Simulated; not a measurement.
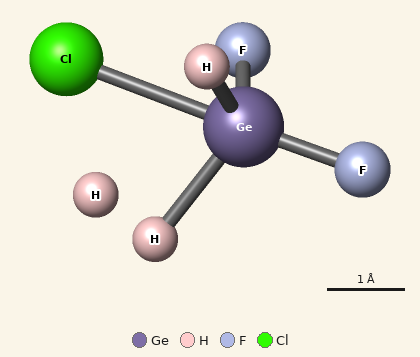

**Figure 1.** The input geometry (ball-and-stick view, seen at a tilt). Sticks mark near contacts. Bond lengths as drawn: Cl–Ge 2.52 Å, F–Ge 1.68 Å and Ge–H 1.55 to 1.90 Å.

# Geometry relaxation, with input and output: GeH₃ClF₂

- system: GeH₃ClF₂
- method: RKS PBE/def2-SVP

The input holds or restrains some coordinates. It belongs to a series of runs on one base structure; here: pulled along the bonds that form and break, towards end B.

**Input**
```yaml
crystal:
  periodic: [false, false, false]
  atoms:
    - { symbol: Ge, position_ang: [0.0, 0.0, 0.0] }
    - { symbol: H, position_ang: [0.0, 0.0, 1.9] }
    - { symbol: F, position_ang: [1.5842, 0.0, -0.5594] }
    - { symbol: H, position_ang: [-0.73, 1.2648, -0.5162] }
    - { symbol: F, position_ang: [-0.7913, -1.3709, -0.5594] }
    - { symbol: Cl, position_ang: [-2.3914, 0.0, 0.7946] }
    - { symbol: H, position_ang: [-0.9803, 0.0, 1.9424] }
basis:
  gaussian: { orbitals: def2-SVP }
hamiltonian:
  xc: pbe
relax:
  f_tol: 0.15
  max_steps: 25
  restrain:
    - { distance: [0, 5], at: 2.22, k: 30.0 }
    - { distance: [6, 1], at: 0.66, k: 30.0 }
    - { distance: [0, 1], at: 2.75, k: 30.0 }
    - { distance: [6, 5], at: 2.57, k: 30.0 }
```

Run as:
```bash
dft run input.yaml --threads 2 --pin off --max-ram 3072MiB --backend cpu --events-out ev --progress --plain --runs-dir out
```

**What the program printed**
```
The last accepted step is kept in [file] (removed where the run ends without a failure and the disk answers)
Engine: dft, x86_64-unknown-linux-gnu
Functional definition: PBE
  parameter kappa = 0.804
  parameter beta = 0.06672455060314922
  exchange = pbe_x(kappa = kappa, mu = beta*pi^2/3)
  correlation = pbe_c(beta = beta)
1016 factors; their error is unknown
mean field evaluation 1: about -74483.9544 eV, gradient 5.1e1 eV
mean field evaluation 2: about -74452.5016 eV, gradient 1.3e2 eV
mean field evaluation 4: about -74488.0132 eV, gradient 1.1e1 eV
mean field evaluation 8: about -74488.2455 eV, gradient 8.9e-2 eV
mean field evaluation 16: about -74488.1756 eV, gradient 2.3e-5 eV
mean field -74488.17562276 eV, -2737.3899642375 hartree, gradient 2.3e-5 eV, S^2 0.000000; 0 other end points of the search recorded, 0 dependent functions left out
the calculation of the forces begins
reference -74488.17565203 eV, -2737.3899653133 hartree; 35, 35 occupied and 58, 58 virtual orbitals, 1016 factors
relax step   1: F+E_penalty+E_count = -74488.17562276 eV  Δ(F+E_penalty+E_count) = +0.000e0 eV  max|allowed force component| = 2.671e0 eV/Å  E_restraint = 22.19552800 eV  max|allowed force component, restraints' pulls added| = 2.632e1 eV/Å  Δτ_max = 0.0000 Å  (28 SCF iters, accepted)
  distance Ge 0 - Cl 5 = 2.5200 Å
  distance H 6 - H 1 = 0.9812 Å
  distance Ge 0 - H 1 = 1.9000 Å
  distance H 6 - Cl 5 = 1.8190 Å
these checks for a lower state are left out or cut short: starts, cluster_reference, orbital_swaps, neighbouring_geometries, increment
1016 factors; their error is unknown
mean field -74488.13232361 eV, -2737.3883730232 hartree, gradient 1.8e-5 eV, S^2 0.000000; 0 other end points of the search recorded, 0 dependent functions left out
[... from here on the field's lines of each further geometry are left out, up to the last ...]
relax step   2: F+E_penalty+E_count = -74488.13232361 eV  Δ(F+E_penalty+E_count) = +4.330e-2 eV  max|allowed force component| = 2.932e0 eV/Å  E_restraint = 8.65602753 eV  max|allowed force component, restraints' pulls added| = 1.542e1 eV/Å  Δτ_max = 0.1949 Å  (38 SCF iters, accepted)
relax step   3: F+E_penalty+E_count = -74488.51951453 eV  Δ(F+E_penalty+E_count) = -3.872e-1 eV  max|allowed force component| = 3.725e0 eV/Å  E_restraint = 1.37854291 eV  max|allowed force component, restraints' pulls added| = 6.626e0 eV/Å  Δτ_max = 0.1946 Å  (35 SCF iters, accepted)
relax step   4: F+E_penalty+E_count = -74489.47979416 eV  Δ(F+E_penalty+E_count) = -9.603e-1 eV  max|allowed force component| = 3.667e0 eV/Å  E_restraint = 0.02713890 eV  max|allowed force component, restraints' pulls added| = 2.815e0 eV/Å  Δτ_max = 0.1947 Å  (34 SCF iters, accepted)
relax step   5: F+E_penalty+E_count = -74490.06265231 eV  Δ(F+E_penalty+E_count) = -5.829e-1 eV  max|allowed force component| = 2.794e0 eV/Å  E_restraint = 0.04211312 eV  max|allowed force component, restraints' pulls added| = 1.350e0 eV/Å  Δτ_max = 0.1945 Å  (34 SCF iters, accepted)
relax step   6: F+E_penalty+E_count = -74490.42178798 eV  Δ(F+E_penalty+E_count) = -3.591e-1 eV  max|allowed force component| = 1.696e0 eV/Å  E_restraint = 0.07219704 eV  max|allowed force component, restraints' pulls added| = 9.381e-1 eV/Å  Δτ_max = 0.1950 Å  (34 SCF iters, accepted)
relax step   7: F+E_penalty+E_count = -74490.71839757 eV  Δ(F+E_penalty+E_count) = -2.966e-1 eV  max|allowed force component| = 1.088e0 eV/Å  E_restraint = 0.10547094 eV  max|allowed force component, restraints' pulls added| = 1.785e0 eV/Å  Δτ_max = 0.1950 Å  (35 SCF iters, accepted)
relax step   8: F+E_penalty+E_count = -74490.92488603 eV  Δ(F+E_penalty+E_count) = -2.065e-1 eV  max|allowed force component| = 1.369e0 eV/Å  E_restraint = 0.08435671 eV  max|allowed force component, restraints' pulls added| = 1.021e0 eV/Å  Δτ_max = 0.2000 Å  (30 SCF iters, accepted)
relax step   9: F+E_penalty+E_count = -74491.04120376 eV  Δ(F+E_penalty+E_count) = -1.163e-1 eV  max|allowed force component| = 1.498e0 eV/Å  E_restraint = 0.07629864 eV  max|allowed force component, restraints' pulls added| = 4.251e-1 eV/Å  Δτ_max = 0.1998 Å  (33 SCF iters, accepted)
relax step  10: F+E_penalty+E_count = -74491.08160341 eV  Δ(F+E_penalty+E_count) = -4.040e-2 eV  max|allowed force component| = 1.610e0 eV/Å  E_restraint = 0.07346681 eV  max|allowed force component, restraints' pulls added| = 1.980e-1 eV/Å  Δτ_max = 0.2000 Å  (32 SCF iters, accepted)
relax step  11: F+E_penalty+E_count = -74491.12443656 eV  Δ(F+E_penalty+E_count) = -4.283e-2 eV  max|allowed force component| = 1.684e0 eV/Å  E_restraint = 0.10168078 eV  max|allowed force component, restraints' pulls added| = 9.394e-1 eV/Å  Δτ_max = 0.1949 Å  (33 SCF iters, accepted)
relax step  12: F+E_penalty+E_count = -74491.15192353 eV  Δ(F+E_penalty+E_count) = -2.749e-2 eV  max|allowed force component| = 1.560e0 eV/Å  E_restraint = 0.10525360 eV  max|allowed force component, restraints' pulls added| = 8.046e-1 eV/Å  Δτ_max = 0.1944 Å  (30 SCF iters, accepted)
relax step  13: F+E_penalty+E_count = -74491.19246440 eV  Δ(F+E_penalty+E_count) = -4.054e-2 eV  max|allowed force component| = 1.785e0 eV/Å  E_restraint = 0.07194812 eV  max|allowed force component, restraints' pulls added| = 1.828e-1 eV/Å  Δτ_max = 0.2000 Å  (33 SCF iters, accepted)
the calculation of the forces begins
reference -74491.19632418 eV, -2737.5009729673 hartree; 35, 35 occupied and 58, 58 virtual orbitals, 1016 factors
relax step  14: F+E_penalty+E_count = -74491.19629456 eV  Δ(F+E_penalty+E_count) = -3.830e-3 eV  max|allowed force component| = 1.821e0 eV/Å  E_restraint = 0.06738926 eV  max|allowed force component, restraints' pulls added| = 6.753e-2 eV/Å  Δτ_max = 0.1680 Å  (28 SCF iters, accepted)
  distance Ge 0 - Cl 5 = 2.1964 Å
  distance H 6 - H 1 = 0.7222 Å
  distance Ge 0 - H 1 = 2.7547 Å
  distance H 6 - Cl 5 = 2.5766 Å
1016 factors; their error is unknown
mean field evaluation 128: about -74491.2625 eV, gradient 5.0e-2 eV
```

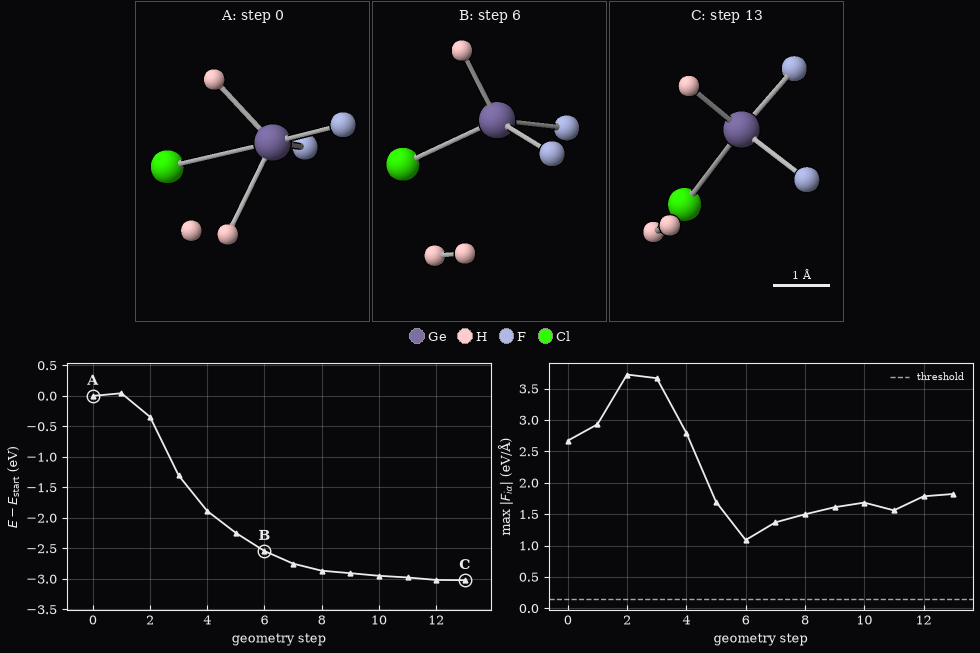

**Figure 2.** Frames of the restrained relaxation (ball-and-stick view, seen at a tilt) above the curves, on which the letters mark them (the first geometry is step 0 here and step 1 in the log).

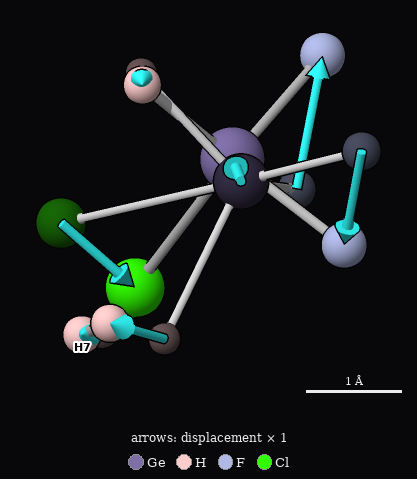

**Figure 3.** Start (faint) and end (solid) with the displacements as teal arrows, at true length (ball-and-stick view, seen at a tilt). The two geometries are laid on each other by the best rigid fit. The energy falls by 3.021 eV in 13 geometry steps. Largest force component: 2.7 eV/Å at the start, 1.8 eV/Å at the end. F5 moves most after the best rigid fit: 1.44 Å. Largest moves by element: F 1.44 Å, Cl 1.10 Å, H 0.90 Å, Ge 0.63 Å. Among the contacts that change: Ge1–H2 1.900 → 2.755 Å, Ge1–Cl6 2.520 → 2.196 Å, H2–H7 0.981 → 0.722 Å, Ge1–F3 1.680 → 1.739 Å. New bonds form: H2–H7 (0.98 → 0.72 Å). Among the angles that change: F3–Ge1–Cl6 178.9° → 109.1°, H4–Ge1–Cl6 70.0° → 114.0°, F5–Ge1–Cl6 70.0° → 106.8°. (Atoms are counted from 1 in the order of the input.)

```
mean field -74491.19629456 eV, -2737.5009718786 hartree, gradient 1.9e-5 eV, S^2 0.000000; 1 other end points of the search recorded, 0 dependent functions left out
the calculation of the forces begins
reference -74491.19632418 eV, -2737.5009729673 hartree; 35, 35 occupied and 58, 58 virtual orbitals, 1016 factors
Total energy: -74491.19632418 eV, -2737.5009729673 hartree
Atom 0 at    -0.519305    -0.208641    -0.301137 Å, force    -0.548299    -0.309381     0.250664 eV/Å
Atom 1 at     0.166329     0.835019     2.154264 Å, force     1.821296     0.502267    -0.006616 eV/Å
Atom 2 at     0.907414    -1.006591     0.290775 Å, force    -0.016325     0.014719    -0.003408 eV/Å
Atom 3 at    -0.317816     1.307407    -0.412446 Å, force     0.001164     0.014060    -0.026527 eV/Å
Atom 4 at    -0.775942    -0.902304    -1.875566 Å, force    -0.011705     0.024462    -0.002919 eV/Å
Atom 5 at    -2.236834    -0.792801     0.936961 Å, force     0.414749     0.075978    -0.490580 eV/Å
Atom 6 at    -0.532645     0.661811     2.209149 Å, force    -1.660880    -0.322104     0.279387 eV/Å
Dipole moment:    -0.009113     0.449820     0.080380 e Å
```

**Trajectory as extended XYZ (Å, eV, eV/Å), 14 frames, from step=1 to step=14**
```
7
Properties=species:S:1:pos:R:3:forces:R:3 step=1 energy=-74488.17562
Ge    0.0000    0.0000    0.0000   -2.5368   2.3527   1.3633
H     0.0000    0.0000    1.9000    0.3992  -0.0527  -0.7226
F     1.5842    0.0000   -0.5594    2.3351  -0.3938  -0.3880
H    -0.7300    1.2648   -0.5162    0.9855   0.2714   0.1049
F    -0.7913   -1.3709   -0.5594    0.7234  -2.6709  -1.3495
Cl   -2.3914    0.0000    0.7946   -1.1213   0.3920   2.3255
H    -0.9803    0.0000    1.9424   -0.7851   0.1014  -1.3337
7
Properties=species:S:1:pos:R:3:forces:R:3 step=2 energy=-74488.13232
Ge   -0.0861    0.0267   -0.1374   -2.0506   0.9177   0.9617
H    -0.0276   -0.0006    2.0929    1.0229   0.0121   0.1719
F     1.5853   -0.0049   -0.5557    0.7217  -0.3307   0.4367
H    -0.7292    1.2848   -0.5263    0.3342   1.6904  -0.5510
F    -0.7910   -1.4186   -0.5859    0.8677  -2.9316  -1.5589
Cl   -2.4373    0.0054    0.6817   -0.5892   0.5068   0.9190
H    -0.8230    0.0013    2.0327   -0.3067   0.1352  -0.3795
7
Properties=species:S:1:pos:R:3:forces:R:3 step=3 energy=-74488.51952
Ge   -0.2178    0.0366   -0.2694   -0.4952   0.1238   0.8021
H     0.0023   -0.0068    2.2696    3.7247  -0.0581   0.7629
F     1.5516   -0.0094   -0.5203   -0.9945  -0.2261   0.6825
H    -0.7362    1.3430   -0.5524    0.1885   2.3450  -1.0033
F    -0.7743   -1.4974   -0.6296    1.0039  -2.8035  -1.4720
Cl   -2.4505    0.0237    0.5352   -0.2491   0.5354   0.7172
H    -0.6839    0.0041    2.1688   -3.1783   0.0835  -0.4894
7
Properties=species:S:1:pos:R:3:forces:R:3 step=4 energy=-74489.47979
Ge   -0.3630    0.0189   -0.3149   -0.2185   0.2931  -0.0328
H     0.0711   -0.0096    2.3997    3.6669  -0.0469   0.7829
F     1.4388   -0.0186   -0.4293   -1.2519  -0.1163   0.6877
H    -0.7123    1.4494   -0.6662    0.6660   0.6036  -0.7808
F    -0.6807   -1.6134   -0.7549    0.6093  -0.6812  -0.6902
Cl   -2.4580    0.0699    0.5020   -0.1061  -0.0966   0.6685
H    -0.6047   -0.0025    2.2655   -3.3657   0.0443  -0.6353
7
Properties=species:S:1:pos:R:3:forces:R:3 step=5 energy=-74490.06265
Ge   -0.4661    0.0285   -0.3162    0.0248   0.0407  -0.4092
H     0.1316   -0.0087    2.3943    2.7942  -0.0472   0.4466
F     1.3249   -0.0299   -0.2721   -0.9243   0.0080   0.7246
H    -0.6104    1.4971   -0.8110    0.1960  -0.2611  -0.4285
F    -0.6217   -1.6249   -0.8673    0.1027   0.2943  -0.3402
Cl   -2.5017    0.0285    0.5875    0.3567  -0.0783   0.3173
H    -0.5653    0.0031    2.2866   -2.5501   0.0435  -0.3105
7
Properties=species:S:1:pos:R:3:forces:R:3 step=6 energy=-74490.42179
Ge   -0.5052    0.0353   -0.3455    0.1141  -0.1372  -0.1679
H     0.1795   -0.0072    2.3275    1.6955  -0.0346   0.0593
F     1.2614   -0.0360   -0.0877   -0.9381   0.0526   0.5575
H    -0.5927    1.4824   -0.9196    0.0629  -0.3966  -0.3874
F    -0.6165   -1.6020   -0.9682   -0.0004   0.5210  -0.2925
Cl   -2.4865    0.0136    0.6575    0.5068  -0.0356   0.0960
H    -0.5488    0.0077    2.3381   -1.4409   0.0303   0.1350
7
Properties=species:S:1:pos:R:3:forces:R:3 step=7 energy=-74490.71840
Ge   -0.5367    0.0401   -0.3727    0.2902  -0.2774   0.1533
H     0.2131   -0.0050    2.2718    1.0075  -0.0239  -0.0118
F     1.1898   -0.0353    0.0937   -1.0876   0.0588   0.2506
H    -0.5819    1.4388   -1.0350    0.0006  -0.2994  -0.3648
F    -0.6162   -1.5610   -1.0825   -0.0226   0.5344  -0.2233
Cl   -2.4585    0.0063    0.7234    0.5725  -0.0114  -0.1170
H    -0.5184    0.0100    2.4034   -0.7606   0.0190   0.3129
7
Properties=species:S:1:pos:R:3:forces:R:3 step=8 energy=-74490.92489
Ge   -0.5366    0.0309   -0.3685   -0.3046  -0.1587  -0.3491
H     0.2090    0.0346    2.2888    1.3692  -0.0332  -0.1478
F     1.1290   -0.0825    0.1971   -0.5657   0.0146   0.2783
H    -0.5712    1.3757   -1.1388    0.0034  -0.2493  -0.0799
F    -0.6330   -1.4726   -1.2612    0.0132   0.3853  -0.0042
Cl   -2.4120   -0.0452    0.7896    0.5959  -0.0059  -0.2305
H    -0.4940    0.0530    2.4950   -1.1114   0.0471   0.5331
7
Properties=species:S:1:pos:R:3:forces:R:3 step=9 energy=-74491.04120
Ge   -0.5527    0.0174   -0.4092   -0.5412  -0.2575   0.0957
H     0.2057    0.0983    2.2499    1.4979  -0.0606  -0.3269
F     1.0210   -0.1808    0.3335   -0.2132   0.0218  -0.0331
H    -0.5447    1.3587   -1.1603    0.0095  -0.0447  -0.0798
F    -0.6374   -1.3991   -1.4207    0.0069   0.1805  -0.0584
Cl   -2.3517   -0.1363    0.8471    0.5064   0.0266  -0.4932
H    -0.4490    0.1356    2.5617   -1.2663   0.1339   0.8957
7
Properties=species:S:1:pos:R:3:forces:R:3 step=10 energy=-74491.08160
Ge   -0.5529   -0.0344   -0.4064   -0.5975  -0.2905   0.0485
H     0.1946    0.2293    2.2428    1.6105  -0.0902  -0.4232
F     0.9834   -0.3647    0.3570   -0.1116  -0.0177  -0.0465
H    -0.5101    1.3628   -1.0453    0.0155  -0.0080  -0.0149
F    -0.6599   -1.3060   -1.5963   -0.0115   0.1776   0.0658
Cl   -2.3160   -0.2836    0.8810    0.4479  -0.0196  -0.5844
H    -0.4480    0.2904    2.5690   -1.3533   0.2483   0.9547
7
Properties=species:S:1:pos:R:3:forces:R:3 step=11 energy=-74491.12444
Ge   -0.5488   -0.0793   -0.3972   -0.7649   0.1601   0.4377
H     0.1918    0.3514    2.2360    1.6839  -0.1772  -0.4321
F     0.9416   -0.5550    0.3575    0.1387  -0.0520   0.0567
H    -0.4543    1.3757   -0.9141   -0.0187  -0.1453   0.1084
F    -0.6961   -1.1902   -1.7073   -0.0463  -0.2327  -0.3941
Cl   -2.2833   -0.4690    0.8988    0.4444   0.0640  -0.6187
H    -0.4597    0.4603    2.5283   -1.4371   0.3831   0.8421
7
Properties=species:S:1:pos:R:3:forces:R:3 step=12 energy=-74491.15192
Ge   -0.5509   -0.1372   -0.3677   -0.4154  -0.5197  -0.3565
H     0.2042    0.4764    2.2253    1.5603  -0.1595  -0.2228
F     0.9312   -0.7222    0.3601   -0.2611   0.0517  -0.1606
H    -0.4308    1.3709   -0.7211   -0.0122  -0.2763   0.0612
F    -0.7084   -1.1095   -1.8449    0.0376   0.5421   0.8046
Cl   -2.2689   -0.5836    0.9282    0.4179  -0.0168  -0.6601
H    -0.4851    0.5991    2.4222   -1.3271   0.3785   0.5343
7
Properties=species:S:1:pos:R:3:forces:R:3 step=13 energy=-74491.19246
Ge   -0.5230   -0.1879   -0.3278   -0.6743  -0.1303   0.1292
H     0.1848    0.6731    2.1950    1.7846   0.1158  -0.0862
F     0.9258   -0.8994    0.3135    0.0307  -0.0392   0.0160
H    -0.3666    1.3293   -0.5448    0.0204  -0.0814   0.0417
F    -0.7569   -0.9747   -1.8659    0.0101   0.0401   0.1168
Cl   -2.2404   -0.7112    0.9379    0.3983   0.0066  -0.5543
H    -0.5325    0.6647    2.2941   -1.5698   0.0884   0.3367
7
Properties=species:S:1:pos:R:3:forces:R:3 step=14 energy=-74491.19630
Ge   -0.5193   -0.2086   -0.3011   -0.5483  -0.3094   0.2507
H     0.1663    0.8350    2.1543    1.8213   0.5023  -0.0066
F     0.9074   -1.0066    0.2908   -0.0163   0.0147  -0.0034
H    -0.3178    1.3074   -0.4124    0.0012   0.0141  -0.0265
F    -0.7759   -0.9023   -1.8756   -0.0117   0.0245  -0.0029
Cl   -2.2368   -0.7928    0.9370    0.4147   0.0760  -0.4906
H    -0.5326    0.6618    2.2091   -1.6609  -0.3221   0.2794
```

**Key numbers**

```json
{"quantity": "outcome", "value": "converged under the restraints of the input"}
{"quantity": "total energy", "value": "−74491.1963 eV"}
{"quantity": "mean-field energy", "value": "−74491.1963 eV"}
{"quantity": "largest force (length of the vector) at the end, held atoms and coordinates included", "value": "1.889 eV/Å"}
{"quantity": "hardware", "value": "2 threads of Intel Xeon (Sapphire Rapids), 192 GiB of memory available, shared host"}
{"quantity": "wall time", "value": "19 s (CPU time 36 s)"}
{"quantity": "peak memory", "value": "0.15 GiB"}
```
